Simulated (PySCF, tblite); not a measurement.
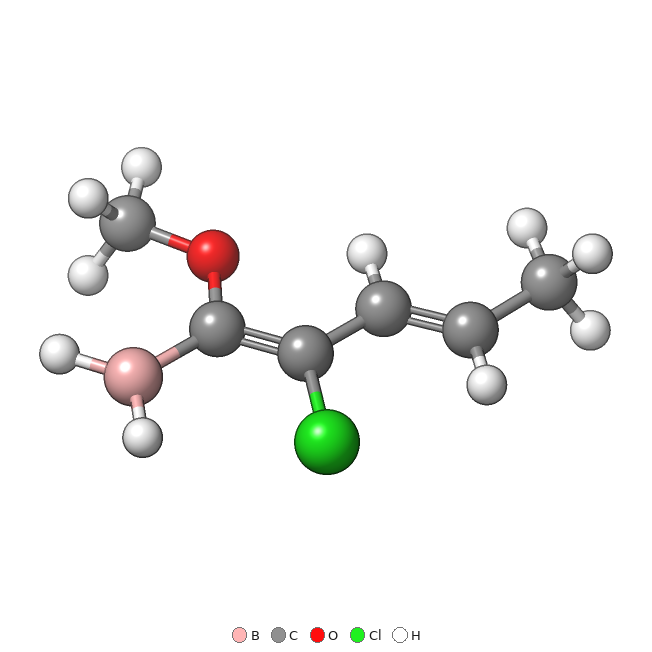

The picture shows a molecular structure as a ball-and-stick model. Double and triple bonds are drawn as two and three sticks.

The computed structure is the end point of a GFN2-xTB optimisation. A GFN2-xTB frequency run at this geometry shows a minimum.

Count the atoms of each element.

C₆H₁₀BClO, 19 atoms: 6 carbon, 10 hydrogen, 1 boron, 1 chlorine and 1 oxygen.

Name some functional groups or characteristic bonds that it holds.

Among them: ether, alkene, C–Cl bond, B–H bond.

Describe its rings.

It has no ring.

The parts below concern this one geometry. Atoms keep their numbers from picture to picture.

Shape

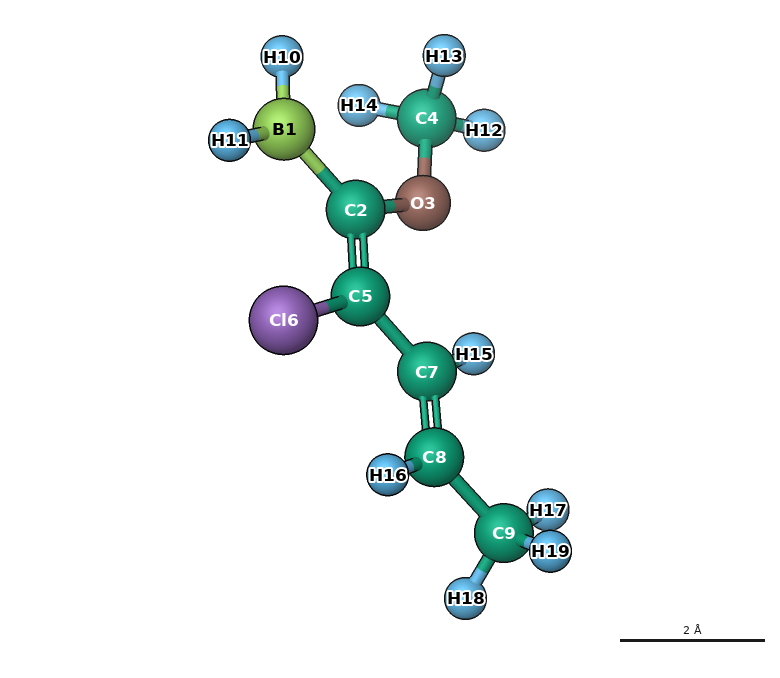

The atoms are numbered. A GFN2-xTB frequency run at this geometry shows a minimum.

List the bonds and their lengths. Leave out bonds to hydrogen.

| bond | length (Å) | order |
| --- | --- | --- |
| B1–C2 | 1.538 | single |
| C2–O3 | 1.383 | single |
| C2–C5 | 1.376 | double |
| O3–C4 | 1.405 | single |
| C5–Cl6 | 1.720 | single |
| C5–C7 | 1.437 | single |
| C7–C8 | 1.337 | double |
| C8–C9 | 1.486 | single |

NMR shielding

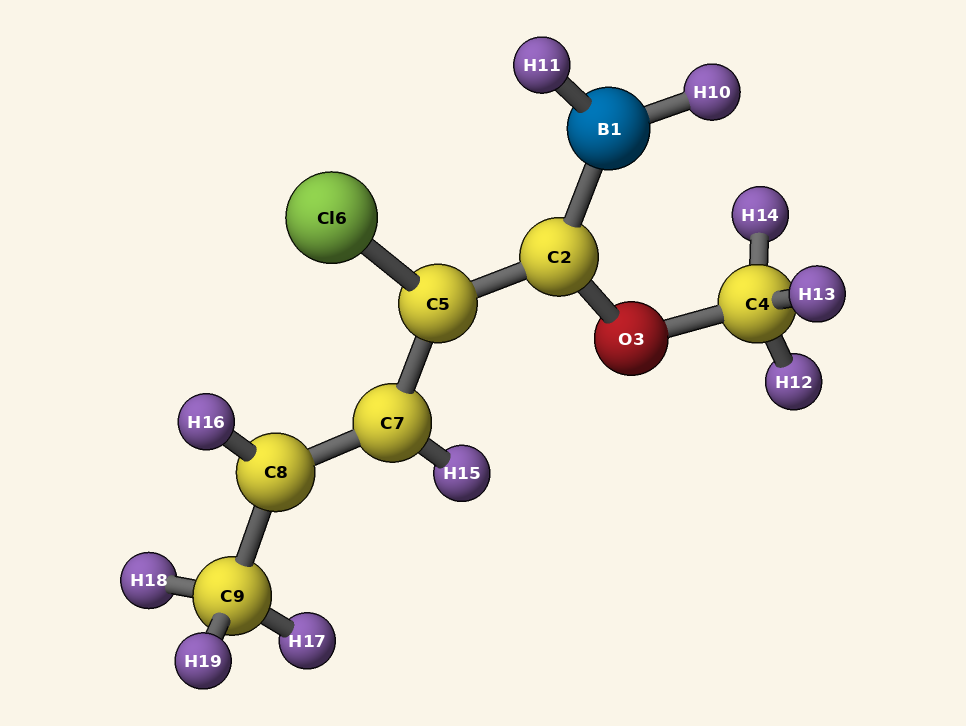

A GFN2-xTB frequency run at this geometry shows a minimum. Level of theory: GIAO PBE0/pcSseg-1 NMR shielding, non-relativistic, gas phase (PySCF 2.14.0). Principal shieldings σ11 ≤ σ22 ≤ σ33, span Ω = σ33 − σ11, skew κ = 3(σiso − σ22)/Ω.

Give the shielding tensors of the Cl atoms.

| atom | σ11 | σ22 | σ33 | σiso | Ω | κ |
| --- | --- | --- | --- | --- | --- | --- |
| Cl6 | 558.9 | 770.6 | 928.6 | 752.7 | 369.7 | −0.15 |

Shieldings and span in ppm.

Electronic properties

A GFN2-xTB frequency run at this geometry shows a minimum. Method: PBE0/pcSseg-1, gas phase (PySCF 2.14.0).

What does the calculation give?

- dipole moment: 2.13 D
- HOMO energy (Kohn–Sham orbital): −6.22 eV
- LUMO energy (Kohn–Sham orbital): −2.47 eV
- HOMO–LUMO gap: 3.76 eV

Charges

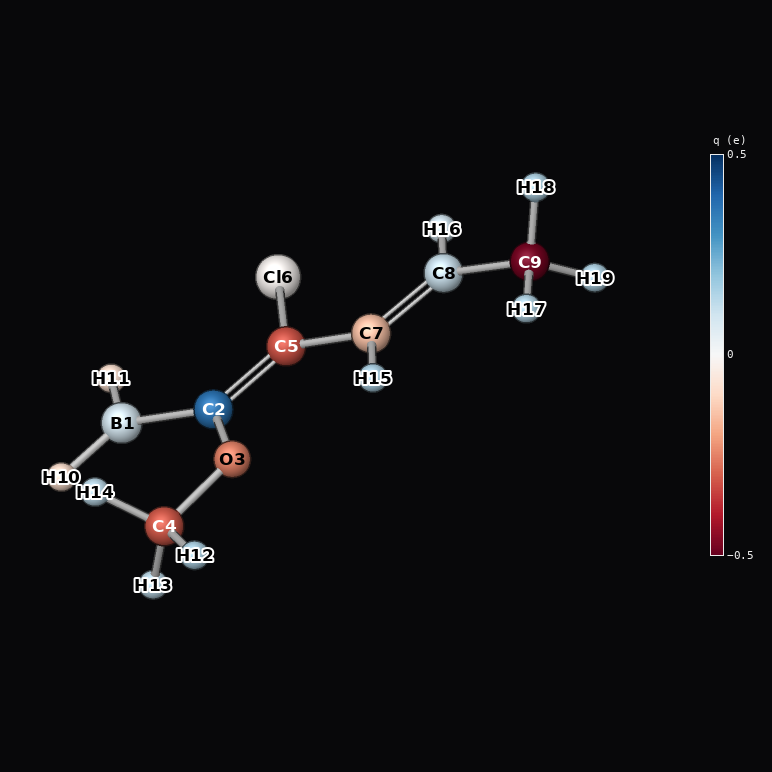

Atoms are coloured by their ESP-fitted charges. A GFN2-xTB frequency run at this geometry shows a minimum. Level of theory: PBE0/pcSseg-1, gas phase (PySCF 2.14.0).

List the ESP-fitted charges.

```json
{"atom": "B1", "value (e)": "0.09"}
{"atom": "C2", "value (e)": "0.37"}
{"atom": "O3", "value (e)": "−0.25"}
{"atom": "C4", "value (e)": "−0.31"}
{"atom": "C5", "value (e)": "−0.32"}
{"atom": "Cl6", "value (e)": "−0.01"}
{"atom": "C7", "value (e)": "−0.15"}
{"atom": "C8", "value (e)": "0.11"}
{"atom": "C9", "value (e)": "−0.48"}
{"atom": "H10", "value (e)": "−0.08"}
{"atom": "H11", "value (e)": "−0.08"}
{"atom": "H12", "value (e)": "0.15"}
{"atom": "H13", "value (e)": "0.13"}
{"atom": "H14", "value (e)": "0.13"}
{"atom": "H15", "value (e)": "0.15"}
{"atom": "H16", "value (e)": "0.10"}
{"atom": "H17", "value (e)": "0.14"}
{"atom": "H18", "value (e)": "0.15"}
{"atom": "H19", "value (e)": "0.15"}
```

The geometry is semi-empirical. Around B such bond lengths and angles can be off by a tenth of an ångström or more and by several degrees, and values that hang on the shape move with them.

Wall-clock times with 19 atoms in the input: PBE0/pcSseg-1 NMR shielding in PySCF, 77 s, on one thread of Arm Neoverse N1. The hosts were shared, so the times are rough.
